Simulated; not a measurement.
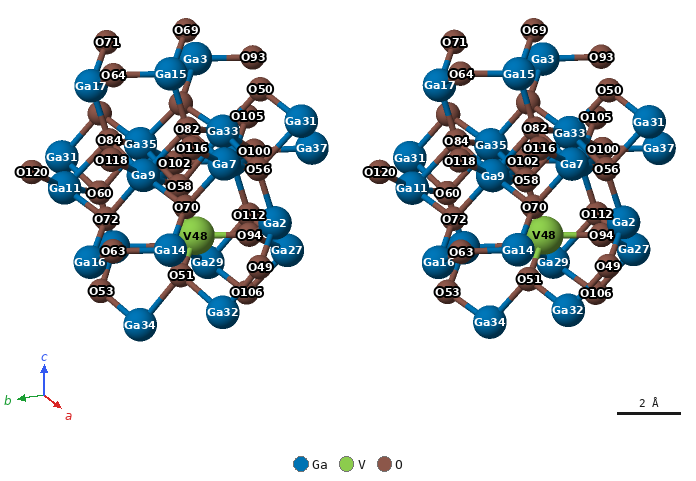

Two geometries of a defect cell of composition Ga₄₇VO₇₂ (cell charge +2), drawn at one scale. One is the start of a relaxation, the other its converged end. A ball-and-stick model of the atoms within 5.0 Å of the atom that moves most (axes of the cell of the calculation (origin shifted)), seen from a free direction.

The calculation used DFT, PBEsol, PAW, plane waves. (plane-wave cutoff 420 eV; k-point mesh 1 × 1 × 1; mesh shifted by (0.25, 0.25, 0.25); no spin polarisation; atoms relaxed in a fixed cell; force threshold 0.03 eV/Å; at most 80 steps)

Q: Which geometry has the lower energy?

A: The left one is the relaxed one. The energy falls by 3.571 eV per cell of the calculation in 6 geometry steps. Largest force component: 4.1 eV/Å at the start, 0.03 eV/Å at the end. An O atom moves most: 0.20 Å along [1 0 −2]. Largest moves by element: O 0.20 Å, Ga 0.14 Å, V 0.03 Å. The lattice vectors keep their values. Among the contacts that change: Ga–O 1.883 → 2.123 Å, Ga–O 2.050 → 2.263 Å, Ga–O 1.911 → 2.121 Å, O–V 1.920 → 1.728 Å. Among the angles between lasting bonds that change: O–Ga–O 94.8° → 86.9°, O–Ga–O 175.1° → 167.2°, O–Ga–O 93.9° → 87.1°. Cost: 9.1 s on 1 × NVIDIA GB200 with 8 threads of Arm Neoverse-V2, peak memory 2.2 GiB.

Limits of the set-up: the cell is charged, on a uniform background, and energies carry no finite-size correction.
